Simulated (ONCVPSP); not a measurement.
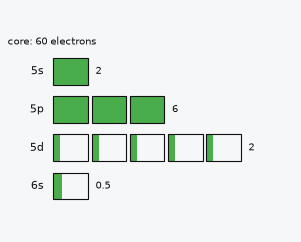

Figure 1. The valence shells of the reference configuration: a box for each of the 2l + 1 orbitals, shaded by the share of the shell that is filled, with the electron count at the right.

**Pseudopotential generation, with input and output: Hf**

- system: hafnium (Hf, Z = 72), core [Kr] 4d10 4f14, reference valence 5s2 5p6 5d2 6s0.5 (an ion of charge +1.5), valence charge 12.
- method: ONCV potential, PW91, scalar-relativistic, made with ONCVPSP 4.0.1

### Input file
```
# ATOM AND REFERENCE CONFIGURATION
# atsym  z   nc   nv     iexc    psfile
  Hf 72.00   10    4  -109134      upf
#
#   n    l    f
    1    0    2.00
    2    0    2.00
    2    1    6.00
    3    0    2.00
    3    1    6.00
    3    2   10.00
    4    0    2.00
    4    1    6.00
    4    2   10.00
    4    3   14.00
    5    0    2.00
    5    1    6.00
    5    2    2.00
    6    0    0.50
#
# PSEUDOPOTENTIAL AND OPTIMIZATION
# lmax
    2
#
#   l,   rc,      ep,       ncon, nbas, qcut
    0    1.60    0.00    4    8    9.40
    1    1.95    0.00    3    7    7.50
    2    3.00    0.00    4    9    4.60
#
# LOCAL POTENTIAL
# lloc, lpopt,  rc(5),   dvloc0
    4    5    1.55    0.00
#
# VANDERBILT-KLEINMAN-BYLANDER PROJECTORs
# l, nproj, debl
    0    2    2.10
    1    2    0.30
    2    2    2.40
#
# MODEL CORE CHARGE
# icmod, fcfact, rcfact
    3    4.00    1.20
#
# LOG DERIVATIVE ANALYSIS
# epsh1, epsh2, depsh
   -4.00    5.00    0.02
#
# OUTPUT GRID
# rlmax, drl
    6.00    0.01
#
# TEST CONFIGURATIONS
# ncnf
    4
# nvcnf
#   n    l    f
    4
    5    0    2.00
    5    1    6.00
    5    2    2.00
    6    0    2.00
#
    4
    5    0    2.00
    5    1    6.00
    5    2    2.00
    6    0    1.00
#
    4
    5    0    2.00
    5    1    6.00
    5    2    2.00
    6    0    0.00
#
    4
    5    0    2.00
    5    1    6.00
    5    2    2.00
    6    0    1.50
#
```

Launched with:
```bash
oncvpsp.x < Hf.dat > Hf.out
```

### Log (extracts)
```
ONCVPSP  (Optimized Norm-Conservinng Vanderbilt PSeudopotential)
scalar-relativistic version 4.0.1

#   n    l    f        energy (Ha)
    1    0    2.00    -2.3999172E+03
    2    0    2.00    -4.1076357E+02
    2    1    6.00    -3.6071287E+02
    3    0    2.00    -9.3901351E+01
    3    1    6.00    -7.8951607E+01
    3    2   10.00    -6.1262482E+01
    4    0    2.00    -1.9236018E+01
    4    1    6.00    -1.4332048E+01
    4    2   10.00    -7.9967772E+00
    4    3   14.00    -1.0207536E+00
    5    0    2.00    -2.8648335E+00
    5    1    6.00    -1.7091592E+00
    5    2    2.00    -4.7440677E-01
    6    0    0.50    -5.2190439E-01

Reference configufation results
  iterations    41
  all-electron total energy (Ha)   -1.50792548D+04

Begin loop to  construct optimized pseudo wave functions
and semi-local pseudopoentials for all angular momenta

Calculating optimized projector #   1

 for l=   0

    Fraction of norm inside rc  0.889768
    Optimizing pswf for qcut=   9.40 a_B^-1,  ecut=  44.18 Ha
    Residual kinetic energy error=  3.85D-08 Ha
 ERROR pspot:  first pseudo wave function has node,          program will stop
 ERROR pspot: try changing psp parameters for this l
```

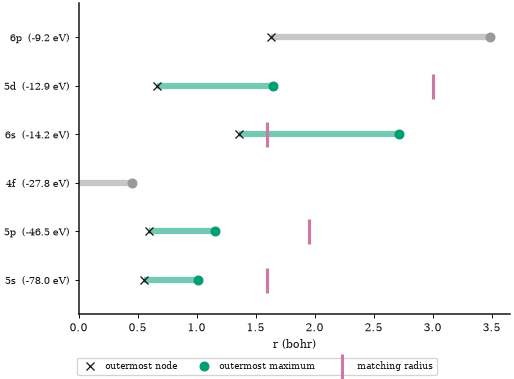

Figure 2. Outer shells of the all-electron reference atom: each bar runs from the outermost node (or the nucleus) to the outermost maximum of u(r); the tick is the radius chosen for the pseudo-wave. Shells without a tick have no pseudo-wave of their own. Levels, nodes and maxima are from ld1.x, scalar-relativistic.

- Radii against the shells: 5s: 1.60 bohr, outside the maximum; 5p: 1.95 bohr, outside the maximum; 6s: 1.60 bohr, between node and maximum; 5d: 3.00 bohr, outside the maximum.

### Outcome

| quantity | value |
| --- | --- |
| outcome | ended with an error |
| hardware | 1 CPU thread, shared host |

### What went wrong

The generator stopped with the message “ERROR pspot: first pseudo wave function has node, program will stop”. In words: the optimised pseudo-wave of the first projector has a node, so the radial equation cannot be inverted for a potential. It was at work on the s channel when it stopped.

The ONCVPSP run behind this lasted 0.27 s of wall time on one thread (processor not recorded).
